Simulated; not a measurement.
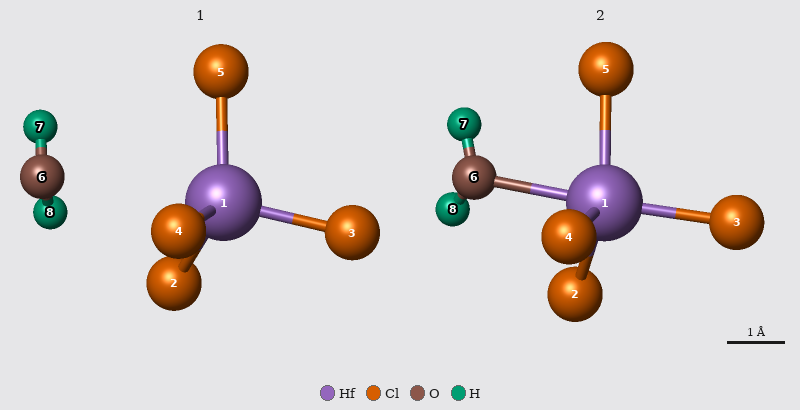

Two geometries of HfH₂OCl₄, drawn at one scale. One is the start of a relaxation, the other its converged end. Style: ball-and-stick. Shown at a tilt.

The calculation used RKS PBE-D4/def2-SVP. Settings: no spin polarisation; force threshold 0.03 eV/Å; at most 50 steps.

Which of the two is the end point?

Answer. Structure 2 is the relaxed one. The run was meant to prepare an end point of a later path (reaction) calculation, from a guessed geometry; whether the relaxed structure still is that end point isn't judged here. Over 7 geometry steps the energy falls by 13.1 kcal/mol. The largest force component goes from 1.4 to 0.015 eV/Å. The largest move after the best rigid fit is that of O6, 0.56 Å. By element the largest moves are O 0.56 Å, H 0.46 Å, Cl 0.35 Å, Hf 0.34 Å. Near-neighbour distances that change, for instance: Hf1–O6 3.253 → 2.367 Å, Hf1–H7 3.603 → 2.898 Å, Hf1–H8 3.296 → 2.897 Å, Hf1–Cl2 2.479 → 2.386 Å. New bonds form, among them: Hf1–O6 (3.25 → 2.37 Å). Among the angles between lasting bonds that change: Cl2–Hf1–Cl5 114.0° → 122.0°, Cl2–Hf1–Cl3 104.2° → 98.0°, H7–O6–H8 103.4° → 107.3°.

Limits of the set-up: the start holds two separate molecules, 2.6 Å apart at their closest, whose relative position is a soft coordinate.

Run time: the PBE-D4/def2-SVP relaxation behind this (8 atoms in its input) took 6.5 s of wall time on 4 threads of AMD EPYC 9R45 (Zen 5), with a peak memory of 0.23 GiB. Launch command: `dft run input.yaml --threads 4 --pin off --max-ram 5120MiB --backend cpu --events-out ev --progress --plain --runs-dir out`. The host was shared, and the program was a development build.
